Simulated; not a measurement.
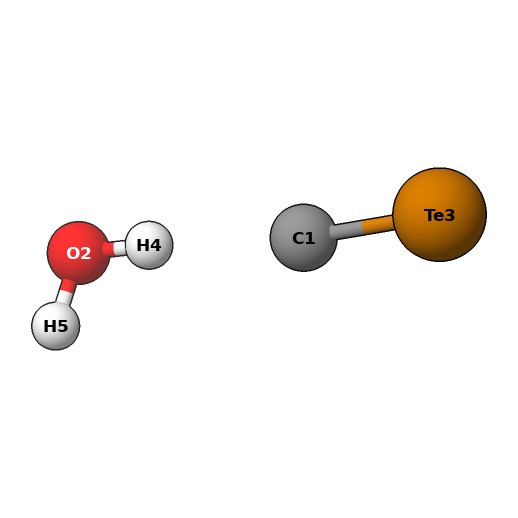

The atoms are numbered. Computed geometry: PBE0-D4/def2-TZVP optimisation. No frequency run is at hand to confirm it as a minimum.

Give the bond lengths.

| bond | length (Å) |
| --- | --- |
| C1–Te3 | 1.872 |
| O2–H4 | 0.968 |
| O2–H5 | 0.959 |

The PBE0-D4/def2-TZVP run behind this (5 atoms in its input) took 34 s (wall time) on 2 threads of Arm Neoverse V2. The host was shared with other jobs. The program was a development build.
